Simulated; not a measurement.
# ZnCdTeSe (zincblende [001] superlattice) (Pmm2): band gap by G0W0 on HSE06, part 2 of 2

Wanted: the gap of ZnCdTeSe (zincblende [001] superlattice) (Pmm2) with a many-body correction, and the time that it takes.

HSE06, then G0W0 on it, plane waves, PAW. Known limits of the many-body steps: finite bands, screening cutoff and k mesh; no spin-orbit coupling in G0W0; d shells not analysed.

So far. Step 2 (The starting point: HSE06): Over mesh and listed points the gap is 1.701 eV, direct, at k = Γ.

The structure was built from a prototype and need not be the compound's stable phase.

In doubt: masses and optical values from hybrid runs of this build are listed as unsure (step 3), which bears on the screening that GW takes from such a start.

## 3. One-shot GW

G0W0 replaces the xc potential by a self-energy built once from the orbitals of the start. Levels are corrected in the window of bands that the input names, at points of the mesh.

This step: G0W0 on HSE06, plane waves, PAW.

Contents of input.yaml:

```yaml
crystal:
  lattice:
    - [4.250159018, 0.0, 0.0]
    - [0.0, 4.2271697514, 0.0]
    - [0.0, 0.0, 12.0148071608]
  atoms:
    - { symbol: Cd, position: [0.0, 0.0, 0.0708994196] }
    - { symbol: Se, position: [0.5, 0.0, 0.1960476262] }
    - { symbol: Cd, position: [0.5, 0.5, 0.3223792204] }
    - { symbol: Se, position: [0.0, 0.5, 0.448036058] }
    - { symbol: Zn, position: [0.0, 0.0, 0.5535751463] }
    - { symbol: Te, position: [0.5, 0.0, 0.677016734] }
    - { symbol: Zn, position: [0.5, 0.5, 0.8020307332] }
    - { symbol: Te, position: [0.0, 0.5, 0.9250645807] }
kpoints:
  mp_grid: { grid: [4, 4, 2] }
hamiltonian:
  xc: hse06
scf:
  occupations: { method: fixed }
gw:
  n_empty_bands: 299
  ecut_chi: 72
  qp_bands: [v2, c2]
  qp_kpoints: band_edges
  screening: { model: contour_deformation }
```

Launch:

```
$ dft run input.yaml --threads 3 --pin off --max-ram 92160MiB --backend cuda --events-out ev --progress --plain --runs-dir out --devices 1 --max-vram 13GiB
```

Numbers of over 12 decimals in the logs are rounded to 6 here.

Log:

```text
GPUs: using 1 of 1 available (devices: 1).
[...]
GPU FFT provider: cuFFT
GPU libraries: cuBLAS 13.8.2, cuFFT 12.4.0, cuSOLVER 12.3.4
Crystal: 8 atoms, lattice volume = 215.860 Å³
Basis set: ecut = 420 eV, 4201 PW (Γ)
Bands: 77, of which v1, the nominal top of the filled ones, is band 64 counted from 1 (63 counted from 0)
Symmetry: 4 space group operations
[...]
k-points: 18 of 32
[...]
GPU buffer pool allocated for 72900 grid points (all kernels)
[...]
SCF iter   1: F=—  HF=-48049.012612 eV  |F-HF|=—  |Δ(HF+E_count)|=         —  Δρ=1.56e-3  dr2=8.08e-3  ethr=1.77e-3  ⟨swp⟩=9.5  Hψ=6363  notcnv=0
[...]
SCF iter   4: F=-48049.011375 eV  HF=-48049.011342 eV  |F-HF|=3.30e-5  |Δ(HF+E_count)|=   1.42e-4  Δρ=1.63e-4  dr2=3.82e-5  ethr=2.73e-8  ⟨swp⟩=4.0  Hψ=6910  notcnv=0
SCF 1 stopped early in 4 iterations: F = -48049.011375 eV  dr2 = 3.82e-5
[...]
GPU FFT provider: cuFFT
GPU libraries: cuBLAS 13.8.2, cuFFT 12.4.0, cuSOLVER 12.3.4
[...]
GPU buffer pool allocated for 72900 grid points (all kernels)
[...]
Frozen-core exchange: fock
SCF iter   1: F=—  HF=-48069.038927 eV  |F-HF|=—  |Δ(HF+E_count)|=         —  Δρ=1.41e-2  dr2=2.32e-1  ethr=2.98e-7  ⟨swp⟩=8.2  Hψ=7730  notcnv=0
[...]
SCF iter   8: F=-48068.992813 eV  HF=-48068.992814 eV  |F-HF|=1.10e-6  |Δ(HF+E_count)|=   2.13e-4  Δρ=2.60e-5  dr2=1.90e-6  ethr=4.59e-9  ⟨swp⟩=5.0  Hψ=5329  notcnv=0
SCF 2 stopped early in 8 iterations: F = -48068.992813 eV  dr2 = 1.90e-6
[...]
hybrid outer 1: dexx = +4.212e-2 eV, tail = 3.12e-4 eV
GPU FFT provider: cuFFT
GPU libraries: cuBLAS 13.8.2, cuFFT 12.4.0, cuSOLVER 12.3.4
GPU buffer pool allocated for 72900 grid points (all kernels)
[...]
Frozen-core exchange: fock
SCF iter   1: F=—  HF=-48068.992422 eV  |F-HF|=—  |Δ(HF+E_count)|=         —  Δρ=4.62e-5  dr2=4.69e-6  ethr=1.22e-6  ⟨swp⟩=3.2  Hψ=3158  notcnv=0
[...]
SCF iter   5: F=-48068.992428 eV  HF=-48068.992428 eV  |F-HF|=3.94e-9  |Δ(HF+E_count)|=   6.87e-8  Δρ=1.68e-6  dr2=2.28e-8  ethr=4.57e-12 (applied; sched 4.50e-12)  ⟨swp⟩=4.0  Hψ=6907  notcnv=0
SCF 3 converged in 5 iterations: F = -48068.992428 eV  dr2 = 2.28e-8
[...]
NSCF: frozen V_eff on 18 k-points
Exchange-term sweep: 0 of 18 (spin, k) points
Exchange-term sweep: 1 of 18 (spin, k) points
Exchange-term sweep: 2 of 18 (spin, k) points
Exchange-term sweep: 3 of 18 (spin, k) points
Exchange-term sweep: 4 of 18 (spin, k) points
Exchange-term sweep: 5 of 18 (spin, k) points
Exchange-term sweep: 6 of 18 (spin, k) points
Exchange-term sweep: 7 of 18 (spin, k) points
Exchange-term sweep: 8 of 18 (spin, k) points
Exchange-term sweep: 9 of 18 (spin, k) points
Exchange-term sweep: 10 of 18 (spin, k) points
Exchange-term sweep: 11 of 18 (spin, k) points
Exchange-term sweep: 12 of 18 (spin, k) points
Exchange-term sweep: 13 of 18 (spin, k) points
Exchange-term sweep: 14 of 18 (spin, k) points
Exchange-term sweep: 15 of 18 (spin, k) points
Exchange-term sweep: 16 of 18 (spin, k) points
Exchange-term sweep: 17 of 18 (spin, k) points
Exchange-term sweep: 18 of 18 (spin, k) points
G₀W₀ screening: q 1/18
[... further progress lines ...]
[...]
Free energy (F): -48068.992428 eV
Frozen-core exchange: fock
[...]
Internal energy: -48068.992428 eV  (E = F + TS)
E sigma→0 (E₀):  -48068.992428 eV
Fermi energy:    7.580693 eV
[...]
--- Band table (eV; the first three rows and the last of 18) ---
  k-point 0: bands = [... 60 lower, 6.1174, 7.2901, 7.4145, 7.5807, 9.2816, 10.6543, 10.9586, 11.6703, ... 2 higher]
  k-point 1: bands = [... 60 lower, 6.5525, 6.6359, 7.1617, 7.4159, 10.3063, 10.4943, 10.9494, 11.2365, ... 2 higher]
  k-point 2: bands = [... 60 lower, 6.0845, 6.2374, 6.5912, 7.2052, 10.7468, 11.2418, 11.2864, 11.5495, ... 2 higher]
  k-point 17: bands = [... 60 lower, 4.8663, 4.8934, 4.9307, 5.0667, 11.5099, 11.5113, 11.6257, 11.7475, ... 2 higher]
  guard bands above this table: 7 of the run's 77 bands. The solve was not asked for them (output.publish_guard_bands: true or output.eigenvalues: true publishes all)
--- G₀W₀: contour deformation, 7 samples at zero and on the imaginary axis and 2 off it, 32 q-points, 299 empty bands' worth ---
  eigenvalues of the whole cell's RPA ε∞ on this k-mesh (on a slab, of 1 + 4πα/V) = 6.2109, 6.9474, 7.0083; static W/v taken at q = 0 is 0.146333
  gw.qp_kpoints: band_edges: 10 of 18 stored k-points solved, in 1 pass; an edge of the gap read off the rows below is read off those points alone
    valence top: of the k-points left out ik 5 came nearest to being solved in a further pass, in band 64 (counted from 1, as in the quasiparticle table): it holds the edge there only if its correction is more favourable than any solved in that band by at least 0.937 eV; those differ by 0.092 eV
    conduction bottom: of the k-points left out ik 5 came nearest to being solved in a further pass, in band 65 (counted from 1, as in the quasiparticle table): it holds the edge there only if its correction is more favourable than any solved in that band by at least 1.422 eV; those differ by 0.287 eV
    ik  band        ε_KS         Σx   Σc(E_QP)       V_xc       Z   E_QP_lin       E_QP  E_QP is
     0    63      7.4145   -19.0791     1.6908   -17.3116  0.7976     7.3378     7.3379  root
     0    64      7.5807   -18.5953     1.6066   -16.9095  0.7984     7.5014     7.5015  root
     0    65      9.2816    -8.9963    -3.4114   -12.6874  0.8175     9.5623     9.5613  root
     0    66     10.6543    -6.5721    -3.4076   -10.0332  0.8164    10.7078    10.7077  root
     1    63      7.1617   -18.3629     1.6603   -16.5733  0.7966     7.0322     7.0325  root
     1    64      7.4159   -17.9908     1.5780   -16.3049  0.7977     7.3077     7.3079  root
     1    65     10.3063    -9.2783    -3.2500   -12.7615  0.8120    10.5401    10.5394  root
     1    66     10.4943    -8.0485    -3.4582   -11.7192  0.8116    10.7075    10.7069  root
     2    63      6.5912   -17.7172     1.6588   -15.9209  0.7942     6.4535     6.4538  root
     2    64      7.2052   -18.6947     1.7073   -16.8908  0.7963     7.1085     7.1087  root
     2    65     10.7468    -8.9929    -3.5264   -12.7979  0.8097    11.0265    11.0254  root
     2    66     11.2418    -7.8369    -3.5604   -11.5997  0.8094    11.4447    11.4441  root
     3    63      6.9996   -18.4528     1.6826   -16.6784  0.7960     6.9077     6.9078  root
     3    64      7.0758   -18.2422     1.6775   -16.4352  0.7959     6.9461     6.9464  root
     3    65     10.2458    -8.4170    -3.5014   -12.1711  0.8138    10.4994    10.4986  root
     3    66     11.0539    -8.5294    -3.6732   -12.5145  0.8104    11.3671    11.3658  root
     4    63      6.5930   -17.6391     1.7453   -15.7342  0.7927     6.4329     6.4333  root
     4    64      6.6449   -17.5043     1.7198   -15.6412  0.7926     6.5013     6.5016  root
     4    65     10.3760    -8.3937    -3.5312   -12.1887  0.8145    10.6407    10.6398  root
     4    66     10.4194    -8.3735    -3.5445   -12.1913  0.8144    10.6937    10.6928  root
     6    63      6.4832   -17.7897     1.7177   -15.9390  0.7926     6.3499     6.3503  root
     6    64      7.4430   -18.1744     1.6061   -16.4754  0.7975     7.3501     7.3502  root
     6    65     10.6993    -8.7010    -3.5342   -12.5230  0.8079    10.9884    10.9872  root
     6    66     11.0086    -8.2350    -3.5596   -12.0254  0.8100    11.2402    11.2395  root
     7    63      6.9027   -18.3786     1.6887   -16.6050  0.7956     6.8176     6.8177  root
     7    64      7.3829   -17.9035     1.5912   -16.2081  0.7973     7.2786     7.2788  root
     7    65     10.2150    -8.2084    -3.4769   -11.9411  0.8129    10.4717    10.4708  root
     7    66     10.9466    -8.4897    -3.6666   -12.4474  0.8106    11.2389    11.2377  root
    12    63      6.6512   -17.6312     1.7340   -15.7438  0.7927     6.4975     6.4978  root
    12    64      7.1702   -17.3288     1.6149   -15.6028  0.7954     7.0590     7.0592  root
    12    65     10.2757    -8.2944    -3.5229   -12.0925  0.8127    10.5520    10.5510  root
    12    66     10.4522    -8.3035    -3.5367   -12.1059  0.8145    10.7187    10.7178  root
    13    63      6.6503   -17.6269     1.7334   -15.7399  0.7927     6.4962     6.4966  root
    13    64      7.1698   -17.3271     1.6147   -15.6013  0.7954     7.0585     7.0587  root
    13    65     10.7461    -8.5594    -3.5745   -12.4382  0.8071    11.0518    11.0504  root
    13    66     11.0981    -8.5346    -3.5681   -12.3735  0.8100    11.3700    11.3690  root
    16    63      5.0718   -16.7363     2.1144   -14.4642  0.7771     4.9135     4.9140  root
    16    64      5.1666   -16.1852     1.9548   -14.0590  0.7811     4.9947     4.9952  root
    16    65     10.7577    -6.3232    -3.3457    -9.6865  0.8199    10.7753    10.7753  root
    16    66     10.7623    -6.3342    -3.3430    -9.6954  0.8196    10.7804    10.7804  root
```

Wall time 2 min (1 × NVIDIA H100 80GB HBM3 (shared by 6 runs) with 3 threads of AMD EPYC 7R13 (Zen 3), shared host); peak memory 2.8 GiB.

Numbers from this step:

```
bands summed                                    : 363
RPA ε∞ on this mesh (eigenvalues)               : 6.211, 6.947, 7.008
plane waves in the screening matrix             : 297
q-points in the mesh                            : 32
G0W0 gap over the corrected points              : 2.060 eV
k of the valence top                            : 0, 0, 0
k of the conduction bottom                      : 0, 0, 0
starting gap on the mesh                        : 1.701 eV
Z at the valence top                            : 0.7984
Z at the conduction bottom                      : 0.8175
least direct G0W0 gap over the corrected points : 2.060 eV
```

Over 10 of 18 irreducible mesh points the G0W0 gap is 2.060 eV, direct, at k = Γ. The HSE06 gap of this run on the mesh is 1.701 eV. The two states that bound the G0W0 gap lie that far apart at the start, so the correction of the gap is 2.060 − 1.701 = +0.359 eV.

Labels follow the order of the start: v1 is the top filled band, c1 the lowest empty one; levels that stay degenerate share a row, the window can cut a multiplet, doubted levels are not marked in this list, bands outside the window were not corrected, and the list may be a part of the corrected levels. Levels before and after the correction, in eV, zero at the valence-band top of each column:

```csv
,conduction bottom,valence top
HSE06,1.70,0.00
G0W0,2.06,0.00
```

```csv
,level,occupation,energy (eV)
HSE06,Γ v2,2,-0.166
HSE06,Γ v1,2,0.000
HSE06,Γ c1,0,1.701
HSE06,Γ c2,0,3.074
G0W0,Γ v2,2,-0.164
G0W0,Γ v1,2,0.000
G0W0,Γ c1,0,2.060
G0W0,Γ c2,0,3.206
```

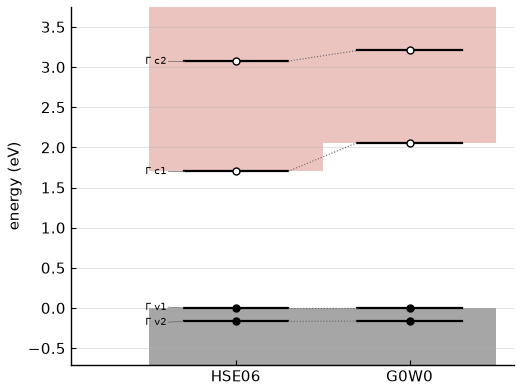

Levels before and after the correction. Shaded: valence and conduction bands. Filled marks are occupied levels, open marks empty ones.

The parts of the quasiparticle energy for the two states that bound the G0W0 gap, in eV on the run's own scale (QP = start + Σx + Σc − Vxc, with Σc at the quasiparticle energy):

```csv
edge,k,band,start,Σx,Σc,Vxc,Z,QP
valence top,Γ,64,7.581,−18.595,1.607,−16.910,0.798,7.502
conduction bottom,Γ,65,9.282,−8.996,−3.411,−12.687,0.818,9.561
```

For a hybrid start, Vxc holds its share of exact exchange.

## 4. The runs together

Each gap is the least one over the points named; times are wall times on shared hosts, not benchmarks. A G0W0 time includes the run's own self-consistent start. Runs with listed points see these and the mesh alone, so an edge that moves elsewhere is missed.

```csv
level,mesh,"files, cutoff","bands summed, screening",points,gap (eV),valence top,conduction bottom,least direct gap (eV),time
HSE06,4×4×2,"soft_2 PAW, 420 eV",-,mesh and listed points,1.701,Γ,Γ,1.701,46 s
G0W0@HSE06,4×4×2,"soft_2 PAW, 420 eV","363, 72 eV",10 of 18 irreducible mesh points,2.060,Γ,Γ,2.060,2 min
```

## 5. Outcome

```yaml
hse06_gap_over_mesh_and_listed_points: 1.701 eV, direct, at k = Γ
g0w0_hse06_gap_over_10_of_18_irreducible_mesh_points: 2.060 eV, direct, at k = Γ
gw_settings: 4×4×2 mesh, 299 empty bands, screening to 72 eV
known_limits: finite bands, screening cutoff and k mesh; no spin-orbit coupling in G0W0; d shells not analysed
```

In words: Over 10 of 18 irreducible mesh points the G0W0 gap is 2.060 eV, direct, at k = Γ. The HSE06 gap of this run on the mesh is 1.701 eV. The two states that bound the G0W0 gap lie that far apart at the start, so the correction of the gap is 2.060 − 1.701 = +0.359 eV. The valence state moves by 7.502 − 7.581 = −0.079 eV and the conduction state by 9.561 − 9.282 = +0.279 eV, on the run's own scale; how far single levels stand from their limit in bands is not shown. Both edges that HSE06 shows over mesh and listed points lie at k points where levels were corrected. Levels at other points were not corrected, so a lower G0W0 gap elsewhere in the zone is not ruled out. No second run with other bands and screening cutoff is shown, so the distance to the basis limit is not known. On another start, G0W0@LDA runs of this series (4×4×2 mesh, soft_2 PAW; not shown as steps) give 1.622 eV with 227 bands and 48 eV and 1.350 eV with 708 bands and 120 eV. The program doubts an edge level of G0W0@LDA with 227 bands (4×4×2, soft_2 PAW). G0W0 on other starts in this series, not shown as steps and not all at these settings: 1.622 eV on LDA (4×4×2, soft_2 PAW, 227 bands, 48 eV). The program doubts an edge level of G0W0@LDA with 227 bands (4×4×2, soft_2 PAW). Two runs of this series at another level, not shown as steps, test spin-orbit coupling. LDA+SOC against LDA: 0.347 − 0.530 = −0.183 eV, with the same mesh, set of files (read in its fully relativistic form for the spin-orbit run) and cutoff, and both edges at the same k points. The spin-orbit run sees mesh and listed points alone, so its gap is an upper bound: the coupling can move an edge off these points, the more so as this crystal has no centre of inversion, and the change over the zone, its sign included where it is small, is not known. What spin-orbit coupling does to the G0W0 levels was not computed, so no sum with the G0W0 gap is formed. The G0W0 runs are scalar-relativistic. One-shot GW is known to converge slowly in bands for compounds with shallow d shells. The cell holds Cd and Zn; the filling of the d shell and its place against the gap were not analysed here. No pair of G0W0 runs that differ in the mesh alone is shown (4×4×2 is a supercell whose nearest images lie 17 Å apart), so the error from the mesh is not known here. G0W0 is shown with one set of atomic data (soft_2 PAW), so the error from the files is not known here.

[Paths, hosts, dates, memory and timing lines, banners, echoed tables and standing remarks are left out of the program output.]

[Logs are printed without paths, hosts, clocks, repeated set-up lines and the standing remarks that a program may print on its own settings, such as how far it seeks lower states.]

[Runs of the session that timed out or met a known fault of the program may be left out.]

[Cells called generated may have been cut or substituted from an entry of the Crystallography Open Database or the Materials Project.]

[Hosts, paths, dates, database ids (printed as entryN), source tags and the programs' standing remarks are cut or masked in the printed files.]

[Where an RPA ε∞ is given, it is that of the G0W0 mesh and is not shown converged in it. Names of k-points follow the symmetry that the program found, which can be lower than the space group named. Band edges on a path are those of the sampled points; other points can move an edge, and change direct to indirect where valleys lie close.]

[Hybrid gaps are those of their k-mesh and are not shown converged in it.]
